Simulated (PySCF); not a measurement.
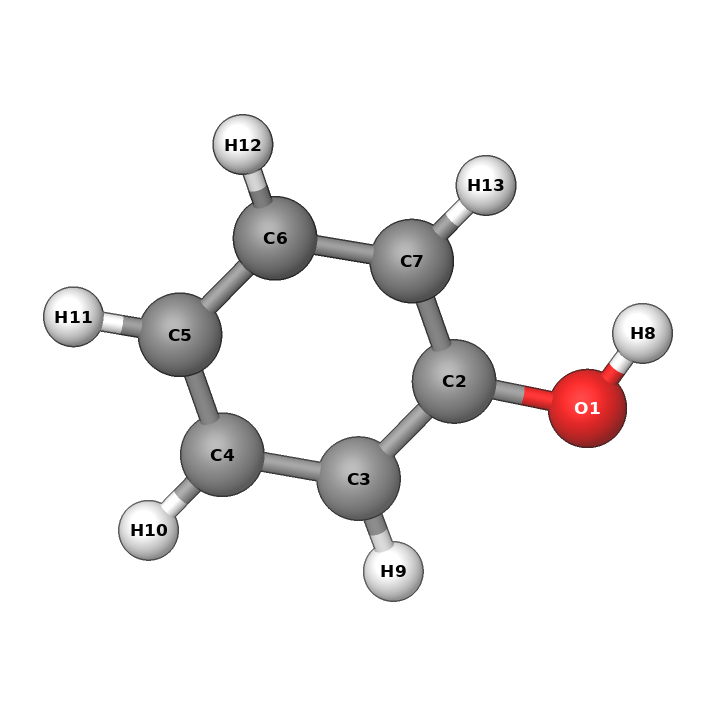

The geometry was computed by an optimisation with GFN2-xTB. No frequency run is at hand to confirm it as a minimum. Properties computed with delta-SCF UKS SCAN, pcX-2 on the ionised atom, pcseg-1 elsewhere, spin-free X2C (PySCF 2.14.0).

Give the core-electron binding energies (to vacuum) of O1 1s, C2 1s, C3 1s, C4 1s, C5 1s.

```json
{"atom": "O1", "level": "1s", "binding energy (eV)": "539.3"}
{"atom": "C2", "level": "1s", "binding energy (eV)": "292.0"}
{"atom": "C3", "level": "1s", "binding energy (eV)": "290.0"}
{"atom": "C4", "level": "1s", "binding energy (eV)": "290.2"}
{"atom": "C5", "level": "1s", "binding energy (eV)": "289.9"}
```

Timing: the PySCF run behind this (13 atoms in its input) took 44 s on one thread (processor not recorded).
